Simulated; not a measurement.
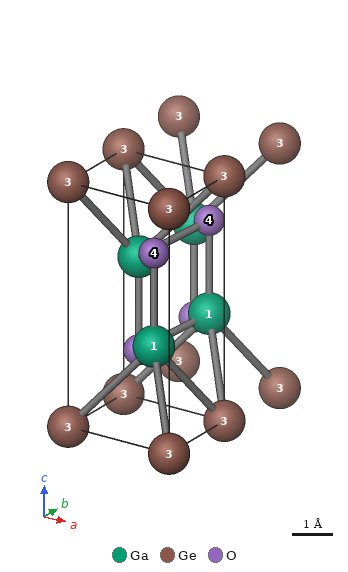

Starting structure of solid Ga2GeO2 (a generated structure, set up in P-3m1) (coarse preliminary run). Style: ball-and-stick. Shown: the cell of the calculation, repeated 1 × 2 × 1 with one cell outlined, slightly off an axis.

Computed with an electronic-structure code, DFT PBE, scalar-relativistic, plane waves, PAW.

The input:
```yaml
crystal:
  lattice:
    - [3.99191739, 0.0, 0.0]
    - [-1.99595869, 3.45710187, 0.0]
    - [0.0, 0.0, 6.32228582]
  atoms:
    - { symbol: Ga, position: [0.66666667, 0.33333333, 0.35734648] }
    - { symbol: Ga, position: [0.33333333, 0.66666667, 0.64265352] }
    - { symbol: Ge, position: [0.0, 0.0, 0.0] }
    - { symbol: O, position: [0.66666667, 0.33333333, 0.73818636] }
    - { symbol: O, position: [0.33333333, 0.66666667, 0.26181364] }
basis:
  ecutwfc: 420
kpoints:
  mp_grid: { grid: [6, 6, 4] }
hamiltonian:
  xc: pbe
scf:
  occupations: { method: gaussian, width: 0.1 }
  lower_state_search: "off"
output:
  forces: true
  stress: true
  eigenvalues: true
relax:
  adjacent_minimum: "off"
  f_tol: 0.04
  max_steps: 70
  cell: { stress_tol: 0.4 }
```

Run as
```bash
dft run input.yaml --threads 1 --pin off --max-ram 2560MiB --backend cpu --events-out ev --progress --plain --runs-dir out
```

Predict the outcome.

Answer. After 23 accepted moves (27 points after the start) the energy has fallen by 3.904 eV per cell of the calculation. The largest force component goes from 0.83 to 0.023 eV/Å. Pressure: −6.18 GPa at the start and 0.06 GPa at the end. The line search rejected the trial step at point 15 of the run, counted from 0. The SCF was repeated 3 times at an unchanged geometry on a basis and grid sized afresh for the cell, which shifted the energy by 83.1 meV per cell of the calculation at most. The largest moves relative to the cell, 0.84 Å, are those of Ga1 and Ga2. Ga1 goes along −c. By element the largest moves are Ga 0.84 Å, O 0.70 Å. Ge stays in place. Cell: a = b 3.992 → 3.129 Å (−21.6 %), c 6.322 → 8.562 Å (+35.4 %). Volume −16.8 %. Among the contacts that change: Ga1–O4 2.408 → 3.398 Å, Ga1–O5 2.383 → 1.946 Å, Ga1–Ge3 3.227 → 2.862 Å. The space group stays P-3m1 (No. 164). Cost: 5 min on 1 thread of Intel(R) Xeon(R) Processor @ 2.50GHz (Skylake/Cascade Lake), with other jobs on the host, peak memory 0.43 GiB.

The structure at the end:

```xyz
5
Lattice="3.1286 0.0000 0.0000 -1.5643 2.7094 0.0000 0.0000 0.0000 8.5616" Properties=species:S:1:pos:R:3 pbc="T T T"
Ga    1.5643    0.9031    2.2194
Ga    0.0000    1.8063    6.3422
Ge    0.0000    0.0000    8.5616
O     1.5643    0.9031    5.6171
O     0.0000    1.8063    2.9445
```

The end point in the same view:

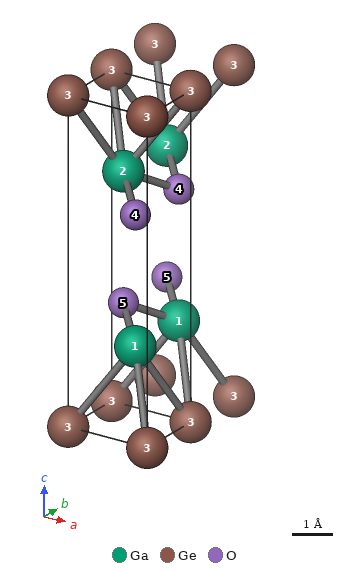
